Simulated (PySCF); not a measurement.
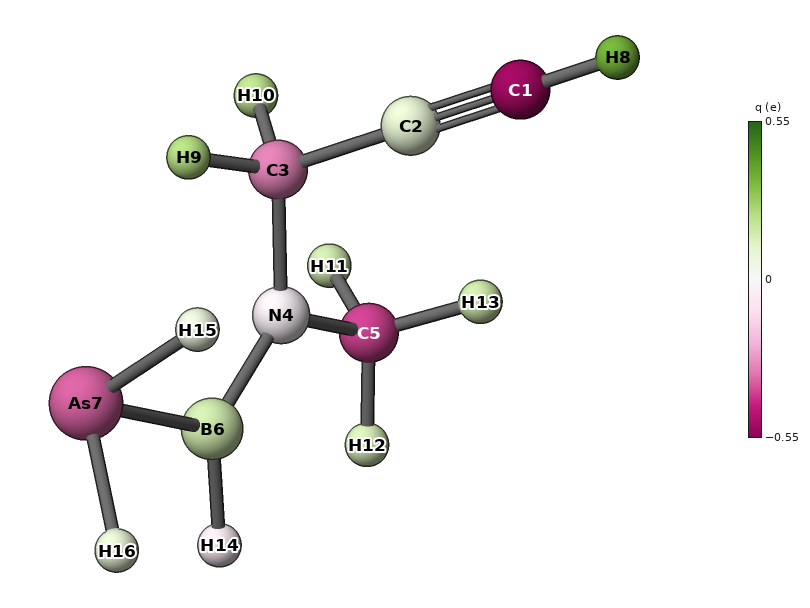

Atoms are coloured by their ESP-fitted charges. The geometry was computed by an optimisation with PBE0-D3(BJ)/def2-SVP. No frequency run is at hand to confirm it as a minimum. Properties computed with PBE0/pcSseg-1 in acetone (IEF-PCM) (PySCF 2.14.0).

Which atom carries the highest charge (most positive or least negative)?

H8 (0.35 e).

And the lowest?

C1 (−0.51 e).

List the ESP-fitted charges.

```
atom  value (e)
  C1      −0.51
  C2       0.10
  C3      −0.31
  N4      −0.03
  C5      −0.39
  B6       0.16
 As7      −0.35
  H8       0.35
  H9       0.22
 H10       0.20
 H11       0.16
 H12       0.14
 H13       0.16
 H14      −0.06
 H15       0.07
 H16       0.09
```

Timing: the PBE0/pcSseg-1 NMR shielding run behind this (16 atoms in its input) needed 43 s of wall time on one thread (processor not recorded).
